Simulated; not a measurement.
**Molecular dynamics of C2H7AlBF (part 3 of 4)**

C2H7AlBF; UKS B3LYP-D4/STO-3G. The run did not end well. One setting was made poor on purpose. It belongs to a series of runs on one base structure; here: dynamics from the last frame of an earlier run. The run did not end well; see the last part.

Geometry of the input (Å):
```
C  -1.2249  0.7204  -0.3675
C  0.0580  -0.2496  -0.3744
Al 0.1331  -1.2049  1.2778
B  1.4496  0.4185  -0.6289
F  1.5843  1.6894  -0.4415
H  -1.0218  1.5928  0.2345
H  -2.1186  0.2995  0.0759
H  -1.5214  1.0425  -1.3794
H  -0.0188  -0.9331  -1.2032
H  0.7815  -2.6018  1.3423
H  -0.0715  -0.3785  2.4753
H  2.3810  -0.2640  -0.9052
```

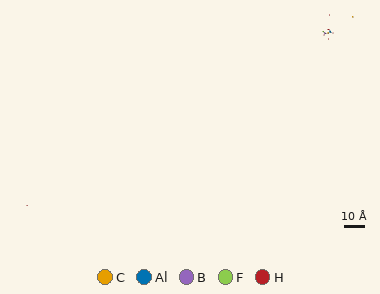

The geometry at step 27 of the log (ball-and-stick view, seen at a tilt).

Trajectory as extended XYZ, continued
```
12
Properties=species:S:1:pos:R:3:forces:R:3 step=16 time_fs=32.0 energy=-12025.90110 temperature=2527.3
C    -1.0227    0.7893   -0.3621    3.2744   0.4041  -5.8807
C     0.1233   -0.3297   -0.3846   -1.4184   2.1769   3.2910
Al    0.1180   -1.2774    1.3508    0.2203  -0.0635  -1.7270
B     1.3577    0.4048   -0.7389    2.5038   4.7592   2.7642
F     1.4639    1.8028   -0.4873   -0.9066  -3.3205  -1.2365
H    -1.0159    1.3726    0.5108   -0.7114   0.8869   2.0957
H    -1.9267    0.3196   -0.7144   -1.3423   0.2822   0.3928
H    -0.6254    1.5651   -1.2497   -2.0338  -2.0390   2.7834
H    -0.1138   -1.1225   -0.9844   -1.0254  -2.5648  -2.6671
H    -0.0951   -2.7559    1.3768   -0.0237  -0.1166  -0.1295
H     0.2436   -0.5324    2.5718    0.1205   0.8743   1.3381
H     2.4159   -0.0069   -0.7256    1.3426  -1.2793  -1.0245
12
Properties=species:S:1:pos:R:3:forces:R:3 step=17 time_fs=34.0 energy=-11932.08736 temperature=425104.8
C    -1.0214    0.8796   -0.4058  -564.5605 -56.3948  40.2313
C     0.1688   -0.3349   -0.3876   -4.4130  -6.5860   0.9367
Al    0.1139   -1.2858    1.3489    0.8697   3.0554   1.1270
B     1.3475    0.4435   -0.6925    4.3632   2.9923   0.2151
F     1.4519    1.7897   -0.5029   -0.3764  -2.0812  -0.5204
H    -1.0353    1.2536    0.3502   -3.3493   9.2255  20.1928
H    -1.9787    0.3295   -0.7623    3.0154   3.1781  -0.3146
H    -0.7074    0.9000   -0.4307  564.6225  45.1042 -61.6080
H    -0.1234   -1.3426   -1.0758    0.7689   3.6851   1.4795
H    -0.0940   -2.7152    1.3101   -0.2838  -1.2893   0.0303
H     0.3320   -0.4001    2.6570   -0.3567  -1.1141  -1.4444
H     2.3784   -0.1433   -0.8593   -0.3000   0.2247  -0.3251
12
Properties=species:S:1:pos:R:3:forces:R:3 step=18 time_fs=36.0 energy=-12008.67889 temperature=11689215.6
C    -3.2911    0.7000   -0.2397    4.4239  -0.4344  -1.4609
C     0.1972   -0.3735   -0.3944   -2.9338  -3.3076   1.1122
Al    0.1086   -1.2904    1.3461    0.9826   4.6558   2.1339
B     1.3581    0.4888   -0.6454    1.4998  -2.1873  -1.4953
F     1.4405    1.7730   -0.5187    0.4613   1.4015   0.2673
H    -1.2365    1.5996    1.1989   -0.2175  -0.1707  -0.1419
H    -1.8392    0.4956   -0.8129   -3.6743   0.3239   1.7108
H    26.2731    2.9022   -3.2042    0.0000   0.0000   0.0000
H    -0.0651   -1.3080   -1.0243    0.6558   1.9330   0.0630
H    -0.1055   -2.7145    1.2470   -0.2862  -1.3863   0.2104
H     0.4047   -0.2865    2.7560   -0.6767  -2.3399  -2.7371
H     2.2879   -0.2540   -1.0040   -0.2350   1.5120   0.3376
12
Properties=species:S:1:pos:R:3:forces:R:3 step=19 time_fs=38.0 energy=-12005.71104 temperature=1081157.6
C    -4.1794    0.6350   -0.1849    1.2457  -0.0106  -0.3140
C     0.2201   -0.4097   -0.4009   -2.0111   0.6800   3.3232
Al    0.0979   -1.2880    1.3468    0.8630   3.1229   1.7290
B     1.3715    0.5252   -0.5994    0.4774  -7.9627  -3.1625
F     1.4351    1.7571   -0.5301    0.8773   5.2922   0.7166
H    -1.3551    1.7740    1.6026    0.0196  -0.0324   0.0107
H    -1.9597    0.6053   -0.7755   -0.2642  -0.4625   0.5443
H    37.0335    3.7282   -4.3385    0.0000   0.0000   0.0000
H     0.0115   -1.2707   -0.9844    0.0020  -0.7733  -2.0185
H    -0.1328   -2.7633    1.1871   -0.0863  -0.0173   0.4995
H     0.4498   -0.2662    2.7155   -0.8200  -2.3811  -2.5060
H     2.2302   -0.3228   -1.1215   -0.3034   2.5448   1.1777
12
Properties=species:S:1:pos:R:3:forces:R:3 step=20 time_fs=40.0 energy=-12005.34566 temperature=8019071.7
C    -6.4425    0.4481   -0.0041    0.0042  -0.0001   0.0001
C     0.2336   -0.4447   -0.3839   -1.8302  -0.8404   1.3387
Al    0.1277   -1.2870    1.3531    0.2927   0.2790  -0.1167
B     1.3720    0.5493   -0.5809   -0.4554 -10.0039  -3.9473
F     1.3990    1.7657   -0.5557    0.8276   7.0081   0.8290
H    -1.5337    2.0705    2.4326    0.0056  -0.0144  -0.0153
H    -1.9671    0.7282   -0.7484    0.8041  -0.4405   0.2198
H    63.8675    5.6448   -7.0186    0.0000   0.0000   0.0000
H     0.0515   -1.3164   -1.0983    0.4690   1.6156   0.1611
H    -0.1117   -2.8188    1.1520    0.1032   1.1447   0.8158
H     0.5058   -0.3495    2.5575   -0.5017  -1.2112  -0.7348
H     2.1466   -0.2759   -1.2317    0.2809   2.4631   1.4496
12
Properties=species:S:1:pos:R:3:forces:R:3 step=21 time_fs=42.0 energy=-12004.87466 temperature=8098895.2
C    -8.6986    0.2650    0.1604    0.0003   0.0000   0.0000
C     0.2387   -0.4991   -0.3750    0.4102   7.3721   8.8275
Al    0.1363   -1.2827    1.3559   -0.7427  -2.6457  -2.7262
B     1.3832    0.5301   -0.5682   -2.2852  -5.7219  -3.0496
F     1.3827    1.7803   -0.5722    0.4865   4.3811   0.9890
H    -1.7480    2.4019    3.2820    0.0027  -0.0045  -0.0043
H    -1.9758    0.8716   -0.6844    0.5677  -0.3718   0.1223
H    90.8463    7.6083   -9.7574    0.0000   0.0000   0.0000
H     0.1643   -1.1276   -1.0737   -0.9794  -6.0817  -7.3390
H    -0.1181   -2.8329    1.1484    0.1718   1.4615   0.9444
H     0.5208   -0.4536    2.4421    0.3465   0.8701   1.9120
H     2.0489   -0.1393   -1.2779    2.0216   0.7408   0.3238
12
Properties=species:S:1:pos:R:3:forces:R:3 step=22 time_fs=44.0 energy=-12004.05475 temperature=1290024.7
C    -9.5903    0.1974    0.2219    0.0001   0.0000   0.0001
C     0.2502   -0.5047   -0.3297   -0.5669  -2.4311  -3.7171
Al    0.1414   -1.2820    1.3557   -1.9056  -4.8357  -4.5030
B     1.3804    0.4929   -0.5638   -1.9654  -0.0016  -2.5190
F     1.3693    1.8020   -0.5848    0.0098   0.9429   1.2291
H    -1.8697    2.5664    3.6979    0.0015  -0.0025  -0.0026
H    -2.0748    0.9229   -0.5933    0.3825  -0.2402   0.0686
H   101.6035    8.3903  -10.8482    0.0000   0.0000   0.0000
H     0.2024   -1.3887   -1.4767   -0.0614   3.4770   4.4809
H    -0.1181   -2.7944    1.1744    0.0491   0.8144   0.8595
H     0.5553   -0.5317    2.3587    1.4941   2.9780   4.6219
H     2.0729    0.0074   -1.3105    2.5622  -0.7012  -0.5183
12
Properties=species:S:1:pos:R:3:forces:R:3 step=23 time_fs=46.0 energy=-12004.57535 temperature=8019437.6
C   -11.8496    0.0122    0.3985    0.0000   0.0000   0.0000
C     0.2558   -0.5410   -0.3085    0.1851  -1.5121  -5.1571
Al    0.1602   -1.2896    1.3517   -0.6413  -1.6872  -0.8486
B     1.3700    0.4592   -0.5767   -0.6186   3.2400  -2.9531
F     1.3419    1.8321   -0.6017   -0.4373  -1.7452   1.4158
H    -2.0454    2.8661    4.5216    0.0006  -0.0009  -0.0011
H    -2.0100    1.0107   -0.5576    0.3397  -0.2375   0.0568
H   128.4389   10.3268  -13.5470    0.0000   0.0000   0.0000
H     0.2417   -1.3048   -1.5083   -0.3940   2.7335   4.7417
H    -0.0971   -2.7262    1.2378   -0.2828  -0.9009   0.6308
H     0.6556   -0.5122    2.4236    0.4888   1.1152   1.8976
H     2.1655    0.1476   -1.3627    1.3597  -1.0049   0.2171
12
Properties=species:S:1:pos:R:3:forces:R:3 step=24 time_fs=48.0 energy=-12004.41419 temperature=8098544.9
C   -14.1070   -0.1715    0.5641    0.0000   0.0000   0.0001
C     0.2622   -0.5759   -0.2908    1.0171  -0.4135  -6.5473
Al    0.1675   -1.2969    1.3451    0.8820   0.8707   3.2804
B     1.3636    0.4300   -0.5963    1.0160   5.1903  -3.2662
F     1.3237    1.8553   -0.6117   -0.7508  -3.3188   1.3709
H    -2.2602    3.1959    5.3725    0.0002  -0.0004  -0.0004
H    -1.9692    1.1181   -0.4806    0.2729  -0.2124   0.0382
H   155.4171   12.2834  -16.2794    0.0000   0.0000   0.0000
H     0.2873   -1.2099   -1.5216   -0.7863   1.8824   4.8204
H    -0.1043   -2.6985    1.3263   -0.5008  -1.8139   0.4766
H     0.7419   -0.4648    2.5792   -0.9006  -0.8994  -1.3736
H     2.2780    0.2594   -1.3945   -0.2498  -1.2848   1.2010
12
Properties=species:S:1:pos:R:3:forces:R:3 step=25 time_fs=50.0 energy=-12004.53012 temperature=1287546.8
C   -15.0006   -0.2402    0.6279    0.0000   0.0000   0.0000
C     0.2755   -0.5954   -0.2951    1.1676   0.2197  -5.5111
Al    0.1738   -1.3053    1.3421    1.4489   1.0690   4.8841
B     1.3538    0.4231   -0.6245    2.8862   5.9576  -3.2370
F     1.3052    1.8707   -0.6174   -0.7833  -4.1454   1.0298
H    -2.3824    3.3568    5.7919    0.0002  -0.0002  -0.0003
H    -2.0322    1.1404   -0.3787    0.2159  -0.1671   0.0196
H   166.1725   13.0627  -17.3666    0.0000   0.0000   0.0000
H     0.2769   -1.1610   -1.3874   -0.8569   0.8827   3.2429
H    -0.1266   -2.7262    1.4282   -0.4120  -1.0402   0.2945
H     0.8182   -0.4232    2.6877   -1.5014  -1.6572  -2.7343
H     2.4374    0.2937   -1.3925   -2.1653  -1.1189   2.0117
12
Properties=species:S:1:pos:R:3:forces:R:3 step=26 time_fs=52.0 energy=-11995.25843 temperature=8019445.8
C   -17.2586   -0.4245    0.8029    0.0000   0.0000   0.0000
C     0.2884   -0.6375   -0.3274    7.2714  26.7081  60.8700
Al    0.1921   -1.3129    1.3476    1.2646  -0.0116   4.2442
B     1.3565    0.4387   -0.6698    2.5977   5.7056  -1.4223
F     1.2761    1.8814   -0.6258   -0.7347  -4.4444   0.6636
H    -2.5572    3.6580    6.6136    0.0001  -0.0001  -0.0001
H    -1.9337    1.2066   -0.3413    0.2034  -0.1732   0.0137
H   193.0089   15.0028  -20.0691    0.0000   0.0000   0.0000
H     0.2421   -0.8679   -0.9443   -6.7978 -25.7471 -62.9756
H    -0.1513   -2.7852    1.5451   -0.0915   0.5481  -0.0662
H     0.8504   -0.4463    2.6859   -1.4779  -1.5135  -2.7455
H     2.4868    0.3069   -1.3134   -2.2352  -1.0719   1.4182
12
Properties=species:S:1:pos:R:3:forces:R:3 step=27 time_fs=54.0 energy=-11999.69301 temperature=8239545.0
C   -19.5167   -0.6083    0.9691    0.0000   0.0000  -0.0001
C     0.3300   -0.5664   -0.1005    2.0881   5.3953  -7.8448
Al    0.2053   -1.3183    1.3578   -0.4808  -5.2417   8.8505
B     1.3710    0.4692   -0.7165   -0.8747   3.4082   0.6240
F     1.2523    1.8813   -0.6298   -0.6524  -3.5431   0.0382
H    -2.7722    3.9863    7.4659    0.0000   0.0000  -0.0001
H    -1.8665    1.2914   -0.2597    0.1934  -0.1726   0.0281
H   219.9868   16.9573  -22.7990    0.0000   0.0000   0.0000
H    -0.0924   -1.8967   -3.6777    0.0026   0.0068   0.0154
H    -0.1936   -2.8383    1.6585    0.2246   1.7625  -0.5714
H     0.7955   -0.5465    2.5918   -0.5290  -0.4481  -1.0190
H     2.4379    0.2855   -1.1822    0.0283  -1.1673  -0.1208
12
Properties=species:S:1:pos:R:3:forces:R:3 step=28 time_fs=56.0 energy=-11999.91513 temperature=1296577.0
C   -20.4110   -0.6773    1.0339    0.0000   0.0000   0.0000
C     0.3680   -0.5207   -0.0606    1.7406   4.9367  -7.4419
Al    0.2157   -1.3346    1.3823   -1.9160  -6.5929   4.9320
B     1.3744    0.5149   -0.7595   -1.3753   1.3235   2.1733
F     1.2282    1.8734   -0.6325   -0.3005  -2.1487  -0.5340
H    -2.8944    4.1443    7.8875    0.0000   0.0000  -0.0001
H    -1.9068    1.2928   -0.1530    0.1863  -0.1579   0.0226
H   230.7414   17.7365  -23.8845    0.0000   0.0000   0.0000
H    -0.2742   -2.2963   -4.5944    0.0005   0.0012   0.0024
H    -0.2251   -2.8215    1.7454    0.2145   1.5847  -0.8077
H     0.7482   -0.6351    2.4676    1.0426   1.5688   2.2804
H     2.4502    0.1909   -1.0632    0.4074  -0.5155  -0.6269
12
Properties=species:S:1:pos:R:3:forces:R:3 step=30 time_fs=60.0 energy=-11998.82445 temperature=8190716.8
C   -24.9268   -1.0467    1.3738    0.0000   0.0000   0.0001
C     0.4814   -0.2990    0.2505    1.4059   5.7560  -9.3533
Al    0.2379   -1.3900    1.4507   -0.8482  -3.8259   5.2341
B     1.3780    0.6076   -0.8212   -0.4440  -5.3970   5.1432
F     1.1705    1.8522   -0.6495    0.0911   3.4468  -1.3278
H    -3.2849    4.7837    9.5557    0.0000   0.0000   0.0000
H    -1.6947    1.4038   -0.0301    0.2588  -0.2270   0.0590
H   284.5558   21.6295  -29.3195    0.0000   0.0000   0.0000
H    -0.9713   -4.2695   -9.8938    0.0000   0.0000   0.0000
H    -0.2741   -2.6691    1.8512   -0.8047  -1.5977  -0.2712
H     0.7844   -0.6280    2.5339    0.7685   0.6611   1.9661
H     2.4361    0.0084   -0.8972   -0.4275   1.1838  -1.4502
12
Properties=species:S:1:pos:R:3:forces:R:3 step=31 time_fs=62.0 energy=-11999.26622 temperature=1300344.7
C   -25.8215   -1.1149    1.4395    0.0000   0.0000   0.0000
C     0.5350   -0.1999    0.2059   -0.8966  -0.0693  -3.0094
Al    0.2419   -1.4320    1.4956    2.0347   3.4428   2.8017
B     1.3687    0.6334   -0.8236    1.9587  -7.5858   3.8393
F     1.1452    1.8488   -0.6569    0.0851   6.0467  -1.4052
H    -3.4061    4.9314    9.9829    0.0000   0.0000   0.0000
H    -1.7098    1.3824    0.0839    0.3311  -0.2580   0.0467
H   295.3100   22.4100  -30.4030    0.0000   0.0000   0.0000
H    -1.1499   -4.6532  -10.8172    0.0000   0.0000   0.0000
H    -0.3355   -2.6498    1.8713   -1.2742  -2.4546  -0.0199
H     0.8635   -0.5619    2.6953   -0.6509  -1.3558  -0.8968
H     2.4714   -0.0566   -0.9039   -1.5879   2.2342  -1.3564
12
Properties=species:S:1:pos:R:3:forces:R:3 step=32 time_fs=64.0 energy=-11998.95631 temperature=8099947.4
C   -28.0785   -1.3003    1.6122    0.0000   0.0000   0.0000
C     0.5940   -0.0695    0.3058   -1.9807  -2.4560  -1.1026
Al    0.2553   -1.4639    1.5437    2.2068   4.2375   3.2224
B     1.3725    0.6338   -0.8185    1.4699  -5.6889   3.9317
F     1.1147    1.8570   -0.6742    0.2398   5.8684  -2.0128
H    -3.5818    5.2478   10.7958    0.0000   0.0000   0.0000
H    -1.5561    1.4049    0.1247    0.4984  -0.3778   0.0859
H   322.1473   24.3504  -33.1084    0.0000   0.0000   0.0000
H    -1.5188   -5.6084  -13.3789    0.0000   0.0000   0.0000
H    -0.4358   -2.7065    1.9007   -0.4544  -0.7903  -0.4735
H     0.9423   -0.5142    2.8555   -1.2827  -2.3885  -2.0719
H     2.4136   -0.0229   -0.9422   -0.6970   1.5957  -1.5794
12
Properties=species:S:1:pos:R:3:forces:R:3 step=33 time_fs=66.0 energy=-11998.98246 temperature=8190460.5
C   -30.3371   -1.4852    1.7787    0.0000   0.0000   0.0000
C     0.6508    0.0715    0.4001   -2.8791  -4.6275   0.7221
Al    0.2660   -1.4940    1.6002    1.3536   3.8552   2.9011
B     1.3771    0.6116   -0.7925    0.1356  -1.0037   3.3741
F     1.0889    1.8764   -0.6927    0.5744   3.6399  -2.5010
H    -3.7975    5.5808   11.6460    0.0000   0.0000   0.0000
H    -1.4235    1.4340    0.2186    0.7221  -0.5160   0.1215
H   349.1246   26.3016  -35.8396    0.0000   0.0000   0.0000
H    -1.8475   -6.6399  -16.1107    0.0000   0.0000   0.0000
H    -0.5533   -2.7934    1.9041    0.6465   0.9322  -0.8720
H     0.9423   -0.5879    2.9417   -1.2326  -2.4658  -2.0452
H     2.3514    0.0574   -1.0635    0.6795   0.1856  -1.7006
12
Properties=species:S:1:pos:R:3:forces:R:3 step=34 time_fs=68.0 energy=-11998.92113 temperature=1300415.9
C   -31.2322   -1.5530    1.8446    0.0000   0.0000   0.0000
C     0.6863    0.1471    0.3454   -5.5083  -7.3450   6.0931
Al    0.2780   -1.5205    1.6573    0.1731   2.9557   0.8144
B     1.3795    0.5891   -0.7558    2.6934   2.9496  -1.9903
F     1.0652    1.9040   -0.7119    0.7759   1.7444  -2.1495
H    -3.9180    5.7219   12.0766    0.0000   0.0000   0.0000
H    -1.3789    1.3673    0.3435    0.9542  -0.5799   0.0500
H   359.8785   27.0829  -36.9222    0.0000   0.0000   0.0000
H    -2.0248   -7.0064  -17.0409    0.0000   0.0000   0.0000
H    -0.6527   -2.8624    1.8715    1.4230   1.9255  -0.8681
H     0.9071   -0.7519    2.9223   -0.6521  -1.6350  -0.9682
H     2.3291    0.1404   -1.2471    0.1409  -0.0152  -0.9814
12
Properties=species:S:1:pos:R:3:forces:R:3 step=35 time_fs=70.0 energy=-11999.40629 temperature=8100507.7
C   -33.4889   -1.7385    2.0170    0.0000   0.0000   0.0000
C     0.7102    0.2308    0.4659   -4.3889  -5.9017   3.6873
Al    0.2963   -1.5363    1.7148   -1.3480   1.7605  -1.8681
B     1.4026    0.5754   -0.7358    0.3014   4.8620  -0.7652
F     1.0381    1.9349   -0.7423    1.0817  -0.5127  -1.7686
H    -4.0938    6.0417   12.8878    0.0000   0.0000   0.0000
H    -1.1412    1.3353    0.3924    1.8489  -1.1283   0.1729
H   386.7161   29.0233  -39.6278    0.0000   0.0000   0.0000
H    -2.3956   -7.9692  -19.5994    0.0000   0.0000   0.0000
H    -0.6949   -2.8470    1.8208    1.5625   1.8972  -0.7138
H     0.8694   -0.9438    2.8986    0.7112  -0.2528   1.7085
H     2.2571    0.2520   -1.4403    0.2314  -0.7243  -0.4529
12
Properties=species:S:1:pos:R:3:forces:R:3 step=36 time_fs=72.0 energy=-11999.77309 temperature=8191099.7
C   -35.7477   -1.9236    2.1835    0.0000  -0.0001   0.0001
C     0.7289    0.3174    0.5877   -5.3857  -4.5727   2.3022
Al    0.3073   -1.5540    1.7740   -1.9071   2.0813  -4.8454
B     1.4139    0.5757   -0.7017    0.7519   5.5727  -2.8242
F     1.0172    1.9641   -0.7741    1.5155  -1.8985  -1.5224
H    -4.3095    6.3755   13.7378    0.0000   0.0000   0.0000
H    -0.8674    1.2743    0.5020    3.9817  -2.3507   0.3899
H   413.6932   30.9738  -42.3592    0.0000   0.0000   0.0000
H    -2.7228   -9.0014  -22.3310    0.0000   0.0000   0.0000
H    -0.6788   -2.7615    1.7321    0.8186   0.8629  -0.5946
H     0.8321   -1.1789    2.9501    2.0548   0.6360   4.4739
H     2.2416    0.3061   -1.6840   -1.8297  -0.3309   2.6207
12
Properties=species:S:1:pos:R:3:forces:R:3 step=37 time_fs=74.0 energy=-12002.14999 temperature=1302034.7
C   -36.6430   -1.9919    2.2494    0.0000   0.0000   0.0000
C     0.7135    0.3351    0.5730   -6.2168  -4.6532   3.8532
Al    0.3156   -1.5701    1.8230    0.7633   4.3842  -2.6498
B     1.4320    0.5996   -0.6883   -0.1511   6.0019  -4.1094
F     1.0001    1.9908   -0.8050    1.6850  -2.1539  -1.0927
H    -4.4301    6.5163   14.1683    0.0000   0.0000   0.0000
H    -0.5516    1.0448    0.6513    4.9913  -2.2984  -0.3028
H   424.4469   31.7552  -43.4420    0.0000   0.0000   0.0000
H    -2.8988   -9.3604  -23.2640    0.0000   0.0000   0.0000
H    -0.6403   -2.6599    1.6172   -0.5128  -0.6436  -0.6253
H     0.8777   -1.3944    3.1304    0.8205  -0.0806   1.5920
H     2.1426    0.3598   -1.7970   -1.3794  -0.5564   3.3349
12
Properties=species:S:1:pos:R:3:forces:R:3 step=38 time_fs=76.0 energy=-11997.98225 temperature=8101199.6
C   -38.8995   -2.1772    2.4215    0.0000   0.0000   0.0000
C     0.6859    0.3692    0.7275   35.8921 -31.6677   0.7093
Al    0.3312   -1.5733    1.8689    2.5960   5.3380   0.8723
B     1.4573    0.6443   -0.6951   -3.1977   5.5284   0.1263
F     0.9818    2.0127   -0.8441    1.7248  -2.9811  -0.3591
H    -4.6058    6.8372   14.9792    0.0000   0.0000   0.0000
H     0.0944    0.8032    0.7009  -35.2004  26.3818  -0.7736
H   451.2847   33.6957  -46.1474    0.0000   0.0000   0.0000
H    -3.2711  -10.3269  -25.8209    0.0000   0.0000   0.0000
H    -0.6177   -2.5682    1.4902   -1.1495  -1.3462  -0.8478
H     0.9531   -1.5898    3.3510   -0.5898  -0.1439  -1.8566
H     1.9797    0.4031   -1.8009   -0.0755  -1.1094   2.1293
12
Properties=species:S:1:pos:R:3:forces:R:3 step=39 time_fs=78.0 energy=-11998.82558 temperature=8231993.9
C   -41.1584   -2.3622    2.5882    0.0000   0.0001  -0.0001
C     0.8169    0.3027    0.8674    0.3996  -2.8862  -1.7521
Al    0.3443   -1.5748    1.9190    2.2835   3.1227   2.2519
B     1.4574    0.7050   -0.6805   -4.1030   4.4349   2.0616
F     0.9706    2.0274   -0.8818    1.4507  -2.6326   0.4248
H    -4.8214    7.1700   15.8299    0.0000   0.0000   0.0000
H    -1.0301    1.8475    0.7875    0.8882  -0.7575   0.0866
H   478.2617   35.6458  -48.8788    0.0000   0.0000   0.0000
H    -3.5976  -11.3568  -28.5535    0.0000   0.0000   0.0000
H    -0.6267   -2.5185    1.3203   -0.2522  -0.3368  -0.3033
H     1.0016   -1.8030    3.5585   -1.3262   0.4540  -3.5333
H     1.8462    0.3779   -1.7536    0.6595  -1.3986   0.7638
```

Outcome

```json
{"quantity": "outcome", "value": "stopped at the time limit"}
{"quantity": "mean temperature over the second half", "value": "6073920 K"}
{"quantity": "trajectory", "value": "39 steps, 78 fs"}
{"quantity": "ensemble", "value": "nve_milne"}
{"quantity": "temperature in the input", "value": "3000.0 K"}
{"quantity": "time step", "value": "2.0 fs"}
{"quantity": "hardware", "value": "1 thread of Arm Neoverse V1, 24 GiB of memory available, shared host"}
{"quantity": "wall time", "value": "14 min"}
{"quantity": "peak memory", "value": "0.16 GiB"}
```
